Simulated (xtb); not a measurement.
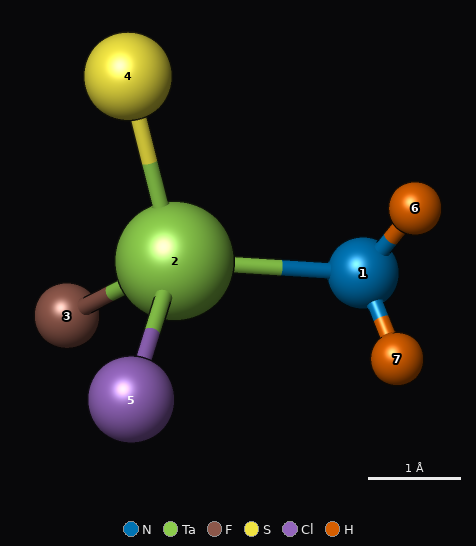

**Figure 1.** The structure as given in the input (ball-and-stick view, seen at a tilt; atoms are numbered from 1 in the order of the input). Sticks mark near contacts.

**Geometry relaxation, with input and output: TaNH₂SClF (part 1 of 4)**

- system: TaNH₂SClF, SMILES [NH2][Ta]([F])(=[S])[Cl]
- method: GFN2-xTB (xtb 6.7.1)

The geometry: force field.

The program's output
```
* xtb version 6.7.1
   ID    Z sym.   atoms
    1    7 N      1
    2   73 Ta     2
    3    9 F      3
    4   16 S      4
    5   17 Cl     5
    6    1 H      6, 7

           -------------------------------------------------
          |                Calculation Setup                |
           -------------------------------------------------

          program call               : xtb mol.xyz --json -o -c 0 --parallel 1
          coordinate file            : mol.xyz
          omp threads                :                     1

           -------------------------------------------------
          |                 G F N 2 - x T B                 |
           -------------------------------------------------

      * Hamiltonian:
        H0-scaling (s, p, d)           1.850000    2.230000    2.230000
        zeta-weighting                 0.500000
      * Dispersion:
        s8                             2.700000
        a1                             0.520000
        a2                             5.000000
        s9                             5.000000
      * Repulsion:
        kExp                           1.500000    1.000000
        rExp                           1.000000
      * Coulomb:
        alpha                          2.000000
        third order                    shell-resolved
        anisotropic                    true
        a3                             3.000000
        a5                             4.000000
        cn-shift                       1.200000
        cn-exp                         4.000000
        max-rad                        5.000000

          ...................................................
          :                      SETUP                      :
          :.................................................:
          :  # basis functions                  40          :
          :  # atomic orbitals                  37          :
          :  # shells                           15          :
          :  # electrons                        32          :
          :  max. iterations                   250          :
          :  Hamiltonian                  GFN2-xTB          :
          :  restarted?                      false          :
          :  GBSA solvation                  false          :
          :  PC potential                    false          :
          :  electronic temp.          300.0000000     K    :
          :  accuracy                    1.0000000          :
          :  -> integral cutoff          0.2500000E+02      :
          :  -> integral neglect         0.1000000E-07      :
          :  -> SCF convergence          0.1000000E-05 Eh   :
          :  -> wf. convergence          0.1000000E-03 e    :
          :  Broyden damping             0.4000000          :
          :  net charge                          0          :
          :  unpaired electrons                  0          :
          ...................................................

 iter      E             dE          RMSdq      gap      omega  full diag
   1    -17.6295208 -0.176295E+02  0.170E+01    0.85       0.0  T
   2    -17.7801011 -0.150580E+00  0.213E+01    4.54       1.0  T
   3    -18.4126823 -0.632581E+00  0.126E+01    2.74       1.0  T
   4    -18.4328698 -0.201876E-01  0.114E+01    2.69       1.0  T
   5    -18.5096377 -0.767679E-01  0.834E+00    2.42       1.0  T
   6    -18.5613658 -0.517281E-01  0.382E+00    2.34       1.0  T
   7    -18.5670192 -0.565338E-02  0.254E+00    2.14       1.0  T
   8    -18.5684589 -0.143972E-02  0.192E+00    2.10       1.0  T
   9    -18.5694884 -0.102948E-02  0.389E-01    2.13       1.0  T
  10    -18.5697674 -0.279042E-03  0.294E-01    2.17       1.0  T
  11    -18.5698241 -0.566957E-04  0.117E-01    2.17       1.0  T
  12    -18.5698275 -0.337165E-05  0.142E-01    2.17       1.0  T
  13    -18.5698455 -0.180243E-04  0.489E-02    2.17       1.0  T
  14    -18.5698487 -0.313411E-05  0.441E-02    2.17       1.0  T
  15    -18.5698505 -0.180630E-05  0.101E-02    2.17       3.7  T
  16    -18.5698505 -0.571900E-07  0.695E-03    2.17       5.4  T
  17    -18.5698506 -0.415814E-07  0.122E-03    2.17      30.9  T
  18    -18.5698506  0.797155E-08  0.279E-03    2.17      13.5  T
  19    -18.5698506 -0.107377E-07  0.102E-03    2.17      37.2  T
  20    -18.5698506 -0.941736E-09  0.333E-04    2.17     113.4  T
  21    -18.5698506 -0.785967E-10  0.558E-05    2.17     677.6  T

   *** convergence criteria satisfied after 21 iterations ***

         #    Occupation            Energy/Eh            Energy/eV
      -------------------------------------------------------------
         1        2.0000           -1.0985110             -29.8920
       ...           ...                  ...                  ...
        10        2.0000           -0.4755235             -12.9397
        11        2.0000           -0.4586414             -12.4803
        12        2.0000           -0.4580162             -12.4633
        13        2.0000           -0.4446802             -12.1004
        14        2.0000           -0.4312472             -11.7348
        15        2.0000           -0.4231925             -11.5157
        16        2.0000           -0.4211104             -11.4590 (HOMO)
        17                         -0.3413373              -9.2883 (LUMO)
        18                         -0.3373558              -9.1799
        19                         -0.3095065              -8.4221
        20                         -0.2972836              -8.0895
        21                         -0.2824964              -7.6871
       ...                                ...                  ...
        37                          1.1345513              30.8727
      -------------------------------------------------------------
                  HL-Gap            0.0797731 Eh            2.1707 eV
             Fermi-level           -0.3812239 Eh          -10.3736 eV

 SCC (total)                   0 d,  0 h,  0 min,  0.007 sec
 SCC setup                      ...        0 min,  0.000 sec (  0.979%)
 Dispersion                     ...        0 min,  0.000 sec (  0.360%)
 classical contributions        ...        0 min,  0.000 sec (  0.168%)
 integral evaluation            ...        0 min,  0.001 sec ( 12.596%)
 iterations                     ...        0 min,  0.005 sec ( 64.947%)
 molecular gradient             ...        0 min,  0.001 sec ( 20.119%)
 printout                       ...        0 min,  0.000 sec (  0.711%)

         :::::::::::::::::::::::::::::::::::::::::::::::::::::
         ::                     SUMMARY                     ::
         :::::::::::::::::::::::::::::::::::::::::::::::::::::
         :: total energy             -18.521939893414 Eh    ::
         :: gradient norm              0.119656073585 Eh/a0 ::
         :: HOMO-LUMO gap              2.170737557639 eV    ::
         ::.................................................::
         :: SCC energy               -18.569840640213 Eh    ::
         :: -> isotropic ES            0.062432703401 Eh    ::
         :: -> anisotropic ES         -0.003331016502 Eh    ::
         :: -> anisotropic XC         -0.000499145950 Eh    ::
         :: -> dispersion             -0.005208582858 Eh    ::
         :: repulsion energy           0.047900746799 Eh    ::
         :: add. restraining           0.000000000000 Eh    ::
         :: total charge               0.000000000000 e     ::
         :::::::::::::::::::::::::::::::::::::::::::::::::::::

      -----------------------------------------------------------
     |                   =====================                   |
     |                        A N C O P T                        |
     |                   =====================                   |
     |               Approximate Normal Coordinate               |
     |                Rational Function Optimizer                |
      -----------------------------------------------------------
      -----------------------------------------------------------
     |                   =====================                   |
     |                        A N C O P T                        |
     |                   =====================                   |
     |               Approximate Normal Coordinate               |
     |                Rational Function Optimizer                |
      -----------------------------------------------------------

          ...................................................
          :                      SETUP                      :
          :.................................................:
          :   optimization level            normal          :
          :   max. optcycles                   200          :
          :   ANC micro-cycles                  20          :
          :   degrees of freedom                15          :
          :.................................................:
          :   RF solver                   davidson          :
          :   write xtbopt.log                true          :
          :   linear?                        false          :
          :   energy convergence         0.5000000E-05 Eh   :
          :   grad. convergence          0.1000000E-02 Eh/α :
          :   maxmium RF displ.          1.0000000          :
          :   Hlow (freq-cutoff)         0.1000000E-01      :
          :   Hmax (freq-cutoff)         5.0000000          :
          :   S6 in model hess.         20.0000000          :
          ...................................................

generating ANC from exact Hessian ...
Using Lindh-Hessian (1995)
 Shifting diagonal of input Hessian by    9.5100092356152736E-003
 Lowest  eigenvalues of input Hessian
    0.000000    0.000000    0.000000    0.000000    0.000000    0.000000
    0.010000    0.010180    0.010892    0.011402    0.011513    0.011885
    0.024981    0.030386    0.042761    0.126204    0.164026    0.245942
 Highest eigenvalues
    0.126204    0.164026    0.245942    0.277357    0.869893    0.999320

........................................................................
.............................. CYCLE    1 ..............................
........................................................................

 iter      E             dE          RMSdq      gap      omega  full diag
   1    -18.5698506 -0.185699E+02  0.257E-05    2.17       0.0  T
   2    -18.5698506  0.170530E-12  0.251E-05    2.17    1504.9  T
   3    -18.5698506 -0.738964E-12  0.943E-06    2.17    4009.4  T
     SCC iter.                  ...        0 min,  0.001 sec
     gradient                   ...        0 min,  0.001 sec
 * total energy  :   -18.5219399 Eh     change       -0.2369660E-11 Eh
   gradient norm :     0.1196526 Eh/α   predicted     0.0000000E+00 (-100.00%)
   displ. norm   :     0.6091495 α      lambda       -0.5687303E-01
   maximum displ.:     0.4984349 α      in ANC's #9, #12, #11, ...

........................................................................
.............................. CYCLE    2 ..............................
........................................................................

 iter      E             dE          RMSdq      gap      omega  full diag
   1    -18.5813239 -0.185813E+02  0.272E+00    1.92       0.0  T
   2    -18.5758877  0.543624E-02  0.539E+00    1.60       1.0  T
   3    -18.5593814  0.165062E-01  0.749E+00    1.52       1.0  T
   4    -18.5681923 -0.881082E-02  0.431E+00    1.51       1.0  T
   5    -18.5847082 -0.165160E-01  0.706E-01    1.68       1.0  T
   6    -18.5851285 -0.420261E-03  0.237E-01    1.73       1.0  T
   7    -18.5851405 -0.119685E-04  0.267E-01    1.74       1.0  T
   8    -18.5851725 -0.320571E-04  0.673E-02    1.73       1.0  T
   9    -18.5851802 -0.765398E-05  0.251E-02    1.72       1.5  T
  10    -18.5851812 -0.101474E-05  0.137E-02    1.72       2.8  T
  11    -18.5851815 -0.269986E-06  0.135E-02    1.73       2.8  T
  12    -18.5851816 -0.183650E-06  0.265E-03    1.73      14.3  T
  13    -18.5851816 -0.276534E-08  0.125E-03    1.73      30.2  T
  14    -18.5851816 -0.265377E-08  0.428E-04    1.73      88.3  T
  15    -18.5851816 -0.157364E-09  0.213E-04    1.73     177.7  T
     SCC iter.                  ...        0 min,  0.003 sec
     gradient                   ...        0 min,  0.001 sec
 * total energy  :   -18.5435671 Eh     change       -0.2162718E-01 Eh
   gradient norm :     0.0797931 Eh/α   predicted    -0.3898825E-01 (  80.27%)
   displ. norm   :     0.3246960 α      lambda       -0.1729326E-01
   maximum displ.:     0.1859502 α      in ANC's #11, #1, #10, ...

........................................................................
.............................. CYCLE    3 ..............................
........................................................................

 iter      E             dE          RMSdq      gap      omega  full diag
   1    -18.6027091 -0.186027E+02  0.144E+00    2.04       0.0  T
   2    -18.6014764  0.123277E-02  0.111E+00    1.94       1.0  T
   3    -18.6026617 -0.118529E-02  0.137E+00    2.08       1.0  T
   4    -18.6030841 -0.422396E-03  0.755E-01    2.07       1.0  T
   5    -18.6036794 -0.595318E-03  0.147E-01    2.03       1.0  T
   6    -18.6036890 -0.960667E-05  0.743E-02    2.02       1.0  T
   7    -18.6036923 -0.332335E-05  0.279E-02    2.02       1.4  T
   8    -18.6036928 -0.518354E-06  0.352E-02    2.02       1.1  T
   9    -18.6036949 -0.209639E-05  0.791E-03    2.02       4.8  T
  10    -18.6036950 -0.128361E-06  0.428E-03    2.02       8.8  T
  11    -18.6036951 -0.797940E-08  0.831E-04    2.02      45.5  T
  12    -18.6036951 -0.241098E-09  0.644E-04    2.02      58.7  T
     SCC iter.                  ...        0 min,  0.002 sec
     gradient                   ...        0 min,  0.001 sec
 * total energy  :   -18.5559795 Eh     change       -0.1241239E-01 Eh
   gradient norm :     0.0452114 Eh/α   predicted    -0.9558229E-02 ( -22.99%)
   displ. norm   :     0.5217887 α      lambda       -0.1504691E-01
   maximum displ.:     0.2556435 α      in ANC's #11, #9, #8, ...

........................................................................
.............................. CYCLE    4 ..............................
........................................................................

 iter      E             dE          RMSdq      gap      omega  full diag
   1    -18.6379869 -0.186380E+02  0.128E+00    2.56       0.0  T
   2    -18.6372134  0.773575E-03  0.126E+00    2.43       1.0  T
   3    -18.6390736 -0.186021E-02  0.665E-01    2.54       1.0  T
   4    -18.6391107 -0.371264E-04  0.300E-01    2.54       1.0  T
   5    -18.6392093 -0.986339E-04  0.171E-01    2.52       1.0  T
   6    -18.6392141 -0.473554E-05  0.506E-02    2.52       1.0  T
   7    -18.6392159 -0.186813E-05  0.248E-02    2.52       1.5  T
   8    -18.6392167 -0.763874E-06  0.237E-02    2.52       1.6  T
   9    -18.6392172 -0.531249E-06  0.969E-03    2.52       3.9  T
  10    -18.6392173 -0.861676E-07  0.347E-03    2.52      10.9  T
  11    -18.6392173 -0.119595E-07  0.151E-03    2.52      25.0  T
  12    -18.6392173 -0.270848E-08  0.867E-04    2.52      43.6  T
  13    -18.6392173 -0.134070E-08  0.518E-04    2.52      73.0  T
     SCC iter.                  ...        0 min,  0.002 sec
     gradient                   ...        0 min,  0.001 sec
 * total energy  :   -18.5589578 Eh     change       -0.2978383E-02 Eh
   gradient norm :     0.0568284 Eh/α   predicted    -0.9571823E-02 ( 221.38%)
   displ. norm   :     0.3076897 α      lambda       -0.1123684E-01
   maximum displ.:     0.1811197 α      in ANC's #8, #1, #12, ...

........................................................................
.............................. CYCLE    5 ..............................
........................................................................

 iter      E             dE          RMSdq      gap      omega  full diag
   1    -18.6247222 -0.186247E+02  0.938E-01    2.20       0.0  T
   2    -18.6247285 -0.634555E-05  0.616E-01    2.24       1.0  T
   3    -18.6247007  0.278445E-04  0.579E-01    2.18       1.0  T
   4    -18.6249071 -0.206366E-03  0.237E-01    2.22       1.0  T
   5    -18.6249102 -0.312721E-05  0.145E-01    2.22       1.0  T
   6    -18.6249277 -0.175375E-04  0.394E-02    2.21       1.0  T
   7    -18.6249284 -0.680717E-06  0.181E-02    2.21       2.1  T
   8    -18.6249288 -0.376837E-06  0.100E-02    2.21       3.8  T
   9    -18.6249290 -0.245962E-06  0.525E-03    2.21       7.2  T
  10    -18.6249291 -0.473589E-07  0.131E-03    2.21      28.8  T
  11    -18.6249291 -0.150981E-08  0.857E-04    2.21      44.1  T
  12    -18.6249291 -0.856161E-09  0.416E-04    2.21      90.8  T
     SCC iter.                  ...        0 min,  0.002 sec
     gradient                   ...        0 min,  0.001 sec
 * total energy  :   -18.5638270 Eh     change       -0.4869138E-02 Eh
   gradient norm :     0.0364546 Eh/α   predicted    -0.6150332E-02 (  26.31%)
   displ. norm   :     0.2620494 α      lambda       -0.3344517E-02
   maximum displ.:     0.1516076 α      in ANC's #5, #3, #6, ...

........................................................................
.............................. CYCLE    6 ..............................
........................................................................
```

Timing: the xtb run behind this (7 atoms in its input) took 0.12 s of wall time on one thread of AMD EPYC 9R45 (Zen 5). Launch command: `xtb mol.xyz --json -o -c 0 --parallel 1 > xtb.out 2> xtb.err`. The host was shared with other jobs, which can slow a run.
